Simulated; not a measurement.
Input

```
crystal:
  periodic: [false, false, false]
  atoms:
    - {symbol: C, position_ang: [-1.683031, -1.025485, -0.253735]}
    - {symbol: C, position_ang: [-0.140521, 0.160261, 1.846584]}
    - {symbol: B, position_ang: [-0.539945, -0.539694, 0.507131]}
    - {symbol: Si, position_ang: [-0.452697, -1.485745, -1.425349]}
    - {symbol: H, position_ang: [0.543340, -0.783172, -0.196880]}
    - {symbol: H, position_ang: [0.392174, 1.102387, 1.657420]}
    - {symbol: H, position_ang: [-2.756379, -1.057088, -0.108605]}
    - {symbol: H, position_ang: [0.543054, -0.468694, 2.433350]}
    - {symbol: H, position_ang: [-1.018473, 0.380949, 2.464165]}
basis:
  gaussian: {orbitals: def2-TZVPD}
hamiltonian: {xc: pbe0}
output: {forces: true, orbitals: {seedname: orbitals}}
```

Run with:

```sh
dft run input.yaml --threads 2 --pin off --max-ram 4350MiB --events-out events.jsonl --progress --plain --runs-dir runs
```

Geometry: PBE0-D3(BJ)/pcseg-1.

Level of theory: isolated molecule in a Gaussian basis; Kohn-Sham density functional theory, functional PBE0.

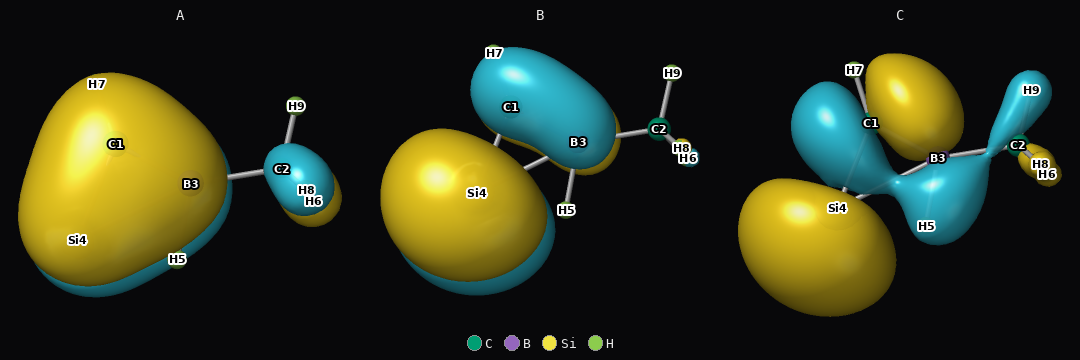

C2H5BSi. Three frontier orbitals at ±0.08 Å⁻³ᐟ² (yellow and cyan are the two phases), in no order.

**Order the three orbitals by energy and name them.**

A is the HOMO−1 (−7.62 eV). It lies mainly on C1 (about 40 %), Si4 (about 30 %) and B3 (about 20 %); π-bonding across C1–Si4. C is the HOMO (−6.96 eV). By Hirshfeld shares it lies mainly on Si4 (about 55 %), C1 (about 25 %) and B3 (about 10 %). B is the LUMO (−1.48 eV). Its weight (Hirshfeld) is mainly on Si4 (about 70 %), C1 (about 15 %) and B3 (about 10 %).

**What is the HOMO–LUMO gap?**

5.48 eV between the orbital energies.

The run behind this (9 atoms in its input) took 3 s (wall time) on 2 threads of Intel Xeon Platinum 8488C (Sapphire Rapids). The host was shared, so the time is rough. The program was a development build.
